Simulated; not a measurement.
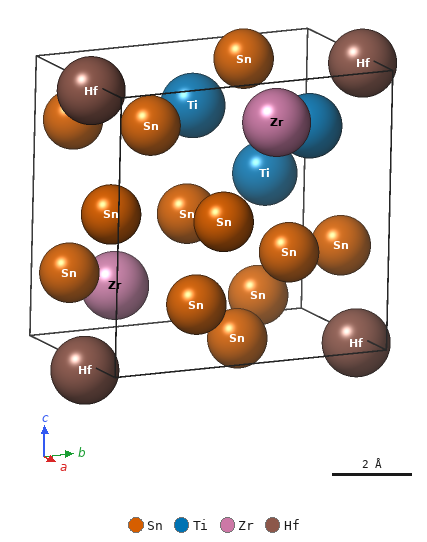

Figure 1. The structure as given in the input (spheres-only view of the cell of the calculation, seen slightly off an axis).

**Single-point calculation of HfZr2Ti3Sn10 (part 1 of 2)**

The run: single-point calculation of HfZr2Ti3Sn10 (disordered cell, 16 atoms in the cell). Method and program: DFT PBE, scalar-relativistic, plane waves, PAW, no spin polarisation.

It belongs to a series of runs on one base structure; here: last frame at 1600 K on a finer mesh. Figures and captions count atoms from 1; the log counts them from 0 in places.

The program's output:
```
band count auto-derived: 138 (N_el = 226.0; filled up to band 113; 136 by the electrons, moments and atoms)
Engine: dft, aarch64-unknown-linux-gnu
Pseudopotentials: kind: paw
Pseudopotential: Sn, paw, valence charge 14, recommended cutoff 420 eV (normal), Sn.paw
Pseudopotential: Ti, paw, valence charge 12, recommended cutoff 420 eV (normal), Ti.paw
Pseudopotential: Zr, paw, valence charge 12, recommended cutoff 420 eV (normal), Zr.paw
Pseudopotential: Hf, paw, valence charge 26, recommended cutoff 420 eV (normal), Hf.paw
Functional definition: PBE
  parameter kappa = 0.804
  parameter beta = 0.06672455060314922
  exchange = pbe_x(kappa = kappa, mu = beta*pi^2/3)
  correlation = pbe_c(beta = beta)
Crystal: 16 atoms, lattice volume = 409.536 Å³
Basis set: ecut = 420 eV, 7985 PW (Γ), exchange–correlation on 108×100×100 points (8 copies of the dense FFT grid, shifted against one another)
Bands: 138, of which v1, the nominal top of the filled ones, is band 113 counted from 1 (112 counted from 0)
Symmetry: 1 space group operations
Space group: P1 (ITA 1), of the structure as read, at distance tolerance 7.4e-5 Å
k-points: 14 of 27 (time reversal used)
Non-local potential: Sn, projectors of the file, l = 0: 2, l = 1: 2, l = 2: 2, l = 3: 2
Non-local potential: Ti, projectors of the file, l = 0: 3, l = 1: 2, l = 2: 3, l = 3: 1
Non-local potential: Zr, projectors of the file, l = 0: 3, l = 1: 2, l = 2: 2, l = 3: 2
Non-local potential: Hf, projectors of the file, l = 0: 3, l = 1: 2, l = 2: 2, l = 3: 3
PAW form: soft (Blöchl's): semilocal exchange-correlation on the pseudo side does not see the compensation charge
PAW one-centre angular grid: Sn, 590 points (default); XC on 64 Gauss nodes
PAW one-centre angular grid: Ti, 590 points (default); XC on 64 Gauss nodes
PAW one-centre angular grid: Zr, 590 points (default); XC on 64 Gauss nodes
PAW one-centre angular grid: Hf, 590 points (default); XC on 64 Gauss nodes
Initial density: superposition of atomic densities (neutral atoms: chi_scale 0, normalization atom), corrected by the library's trained network
Initial wavefunctions: pseudopotential atomic-orbital guess
Functional: x = pbe(κ = 0.804, μ = 0.2195149727645171), c = pbe(β = 0.06672455060314922)
SCF iter   1: F=—  HF=-91827.518160 eV  |F-HF|=—  |Δ(HF+E_count)|=         —  Δρ=3.96e-3  dr2=1.19e-1  ethr=1.77e-3  ⟨swp⟩=6.0  Hψ=7096  notcnv=0
preconditioner: auto → Kerker (q_TF=auto, 2.471 Å⁻¹)  [metal: Δε(μ)=0.026 eV  Ē_g=15.735 eV  σ=0.138 eV  W_gap=0.05  n_scr=96 (ndim 8)  ℏωp=24.5 eV  f_vac=0.000  D(μ)=15.86/eV (n_scr^D=124)]
SCF iter   2: F=—  HF=-91827.517137 eV  |F-HF|=—  |Δ(HF+E_count)|=   1.02e-3  Δρ=2.09e-3  dr2=3.20e-2  ethr=5.28e-5  ⟨swp⟩=1.9  Hψ=2253  notcnv=0
SCF iter   3: F=—  HF=-91827.516488 eV  |F-HF|=—  |Δ(HF+E_count)|=   6.49e-4  Δρ=4.07e-4  dr2=1.16e-3  ethr=1.41e-5  ⟨swp⟩=2.0  Hψ=1959  notcnv=0
SCF iter   4: F=—  HF=-91827.516495 eV  |F-HF|=—  |Δ(HF+E_count)|=   6.78e-6  Δρ=1.33e-4  dr2=1.18e-4  ethr=5.15e-7  ⟨swp⟩=2.1  Hψ=3332  notcnv=0
SCF iter   5: F=—  HF=-91827.516469 eV  |F-HF|=—  |Δ(HF+E_count)|=   2.63e-5  Δρ=7.02e-5  dr2=3.25e-5  ethr=5.23e-8  ⟨swp⟩=2.0  Hψ=3533  notcnv=0
SCF iter   6: F=—  HF=-91827.516197 eV  |F-HF|=—  |Δ(HF+E_count)|=   2.72e-4  Δρ=3.27e-5  dr2=8.86e-6  ethr=1.44e-8  ⟨swp⟩=2.0  Hψ=3527  notcnv=0
SCF iter   7: F=—  HF=-91827.516198 eV  |F-HF|=—  |Δ(HF+E_count)|=   6.43e-7  Δρ=1.25e-5  dr2=1.50e-6  ethr=3.92e-9  ⟨swp⟩=2.0  Hψ=2229  notcnv=0
SCF iter   8: F=—  HF=-91827.516198 eV  |F-HF|=—  |Δ(HF+E_count)|=   9.70e-8  Δρ=4.06e-6  dr2=1.88e-7  ethr=6.65e-10  ⟨swp⟩=2.0  Hψ=2354  notcnv=0
SCF iter   9: F=-91827.516198 eV  HF=-91827.516198 eV  |F-HF|=7.48e-9  |Δ(HF+E_count)|=   2.74e-9  Δρ=1.35e-6  dr2=1.90e-8  ethr=4.42e-11  ⟨swp⟩=8.5  Hψ=11846  notcnv=0
SCF 1 converged in 9 iterations: F = -91827.516198 eV  dr2 = 1.90e-8
  greatest PAW one-centre occupation: 0.999 electrons in one spin orbital (limit 2), on the Ti atom at site 10 (counted from 0), in its partial waves of l = 0
```

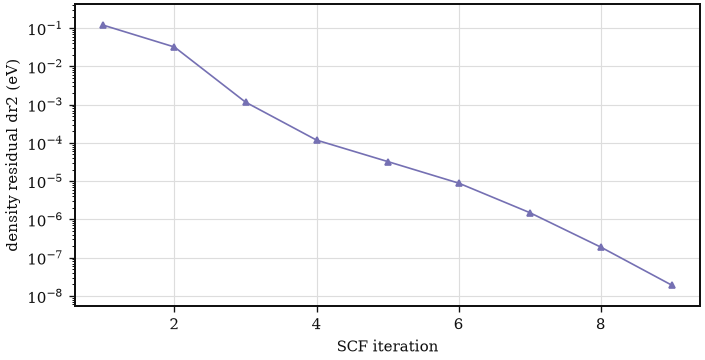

Figure 2. Convergence of the self-consistent field: density residual dr2 against the SCF iteration. The residual falls at every step.

```
SCF converged after 9 iterations
Free energy (F): -91827.516198 eV
Harris-Foulkes:  -91827.516198 eV  (|F-HF|=7.48e-9)
Internal energy: -91826.523682 eV  (E = F + TS)
E sigma→0 (E₀):  -91827.019940 eV
Entropy (-TS):   -0.992516 eV (-62.032 meV/atom)
Fermi energy:    11.413820 eV
--- Per-component energies (eV) ---
  E_band       = -1729.223242
  E_kinetic    = 3769.505029
  E_local      = -20305.583709  (includes V_loc(G=0)·N_el)
  E_nonlocal   = -1376.003195
  E_hartree    = 10482.296795
  E_xc         = -4735.518265
  E_vxc        = -1967.482760  (∫ρ·V_xc dr)
  E_paw        = -57348.911072  (= ΣΔE_a)
  E_vpaw       = -2814.248546  (= ΣTr[D̂ρ^β])
  E_aug_tail   = 0.000415  (compensation charges beyond the density's cutoff)
  E_ewald      = -22312.309680
  E_smearing   = -0.992516  (= −TS)
  E_closure    = -0.000000  (closes the sum)
  Σ components = -91827.516198   (vs F -91827.516198, Δ=0.00e0)
--- Forces (eV/Å), atoms counted from 1 ---
  atom   1  Sn     2.00217940     1.06410884     0.20939958
  atom   2  Sn     0.21808273     0.49780191     0.00513585
  atom   3  Sn    -0.13863544    -0.03928330     0.46072935
  atom   4  Sn    -0.29333246    -1.61297283     2.20378134
  atom   5  Sn     0.00477873    -0.61761244     0.59698794
  atom   6  Sn     0.12534996    -0.99945861    -1.08454255
  atom   7  Sn     0.40676739    -0.02884550     0.37264574
  atom   8  Sn    -0.76959384    -0.56484896     0.72149769
  atom   9  Sn    -3.14072754     0.87746439    -0.52971657
  atom  10  Sn    -0.13537355     0.93302034     0.41079781
  atom  11  Ti    -0.08886964    -0.24971882    -0.10527918
  atom  12  Ti     0.34164117    -0.13940041     0.54852440
  atom  13  Ti     0.76657804     0.50000655    -2.51049499
  atom  14  Zr    -0.14804312    -0.10482409    -1.03671307
  atom  15  Zr     0.95465270    -0.93160079    -1.06107026
  atom  16  Hf    -0.10544917     1.41616316     0.79832610
  max |Σ_I F_I| component: 9.19e-6 eV/Å
--- Stress (GPa, compression-positive) ---
        0.347328      -0.952722       0.569710
       -0.952722       0.513262       0.301795
        0.569710       0.301795      -1.394313
  P = ⅓ Tr σ = -0.1779 GPa (-1.779 kbar)
--- Band table (eV; the first three rows and the last of 14) ---
  k-point 0: bands = ["-51.0311", "-45.7542", "-45.5154", "-45.4889", "-38.0974", "-37.5951", "-22.0842", "-22.0148", "-21.9914", "-21.9128", "-21.8710", "-21.8391", "-21.8158", "-21.6619", "-21.6531", "-19.7911", "-19.6586", "-19.6239", "-16.1687", "-16.1398", "-16.0624", "-15.7256", "-15.6509", "-15.5543", "-10.3110", "-10.1628", "-10.1540", "-10.0988", "-10.0928", "-10.0591", "-10.0439", "-10.0222", "-10.0046", "-10.0034", "-9.9871", "-9.9828", "-9.9656", "-9.9582", "-9.9469", "-9.9396", "-9.9124", "-9.9102", "-9.9054", "-9.8969", "-9.8797", "-9.8792", "-9.8718", "-9.8549", "-9.8509", "-9.8490", "-9.8431", "-9.8406", "-9.8310", "-9.8249", "-9.8204", "-9.8166", "-9.8119", "-9.8076", "-9.8016", "-9.7987", "-9.7876", "-9.7831", "-9.7776", "-9.7736", "-9.7696", "-9.7615", "-9.7563", "-9.7433", "-9.7365", "-9.7251", "-9.7058", "-9.7007", "-9.6871", "-9.6820", "-1.0477", "-1.0422", "-1.0269", "-1.0111", "-1.0028", "-0.9794", "-0.9782", "1.0638", "2.5511", "3.1886", "3.4609", "3.8864", "4.2188", "4.4469", "4.8432", "5.8174", "6.0084", "7.4477", "7.6395", "7.7087", "8.0827", "8.2466", "8.3685", "8.6837", "8.8583", "9.2060", "9.3995", "9.7880", "9.9386", "9.9803", "10.1875", "10.2460", "10.4982", "10.7028", "10.8005", "11.0586", "11.0961", "11.1448", "11.3051", "11.5817", "11.7383", "11.8556", "12.0197", "12.1135", "12.2543", "12.2881", "12.3576", "12.4992", "12.5914", "12.6562", "12.7741", "12.9156", "12.9846", "13.1050", "13.2377", "13.4400", "13.4814", "13.5770", "13.6452", "13.8618", "14.0462", "14.1134", "14.4098", "14.6006"]
  k-point 1: bands = ["-51.0311", "-45.7542", "-45.5154", "-45.4889", "-38.0974", "-37.5951", "-22.0842", "-22.0148", "-21.9914", "-21.9128", "-21.8710", "-21.8391", "-21.8158", "-21.6619", "-21.6531", "-19.7911", "-19.6586", "-19.6239", "-16.1688", "-16.1398", "-16.0624", "-15.7257", "-15.6509", "-15.5543", "-10.3110", "-10.1617", "-10.1548", "-10.0977", "-10.0939", "-10.0604", "-10.0375", "-10.0257", "-10.0062", "-10.0038", "-9.9848", "-9.9840", "-9.9655", "-9.9573", "-9.9466", "-9.9411", "-9.9136", "-9.9117", "-9.9011", "-9.8954", "-9.8838", "-9.8802", "-9.8771", "-9.8556", "-9.8509", "-9.8497", "-9.8426", "-9.8373", "-9.8324", "-9.8260", "-9.8187", "-9.8135", "-9.8090", "-9.8069", "-9.8033", "-9.7967", "-9.7869", "-9.7827", "-9.7784", "-9.7744", "-9.7697", "-9.7618", "-9.7567", "-9.7433", "-9.7366", "-9.7254", "-9.7064", "-9.7006", "-9.6883", "-9.6807", "-1.0477", "-1.0422", "-1.0269", "-1.0111", "-1.0028", "-0.9794", "-0.9782", "1.3413", "2.0441", "3.3740", "3.6161", "3.8384", "4.2213", "4.3098", "4.8825", "5.5011", "5.9839", "7.1345", "7.7160", "8.0312", "8.1300", "8.3035", "8.5974", "8.7439", "9.0044", "9.2258", "9.3926", "9.6181", "9.9560", "10.1679", "10.2839", "10.4659", "10.6112", "10.7879", "10.8399", "11.0379", "11.0925", "11.2396", "11.3430", "11.4254", "11.5793", "11.7497", "11.8929", "11.9450", "12.1482", "12.3172", "12.3939", "12.5003", "12.6283", "12.7644", "12.8689", "12.9392", "13.0604", "13.1523", "13.2528", "13.3661", "13.6195", "13.6467", "13.7213", "13.9306", "14.1061", "14.1638", "14.3414", "14.5917"]
```

The PBE single point behind this (16 atoms in its input) needed 95 s (wall time) on 2 threads of Arm Neoverse V1, with a peak memory of 1.2 GiB. Command: `dft run input.yaml --threads 2 --pin off --max-ram 5120MiB --backend cpu --events-out ev --progress --plain --runs-dir out`. The host was shared with other jobs. The program was a development build.
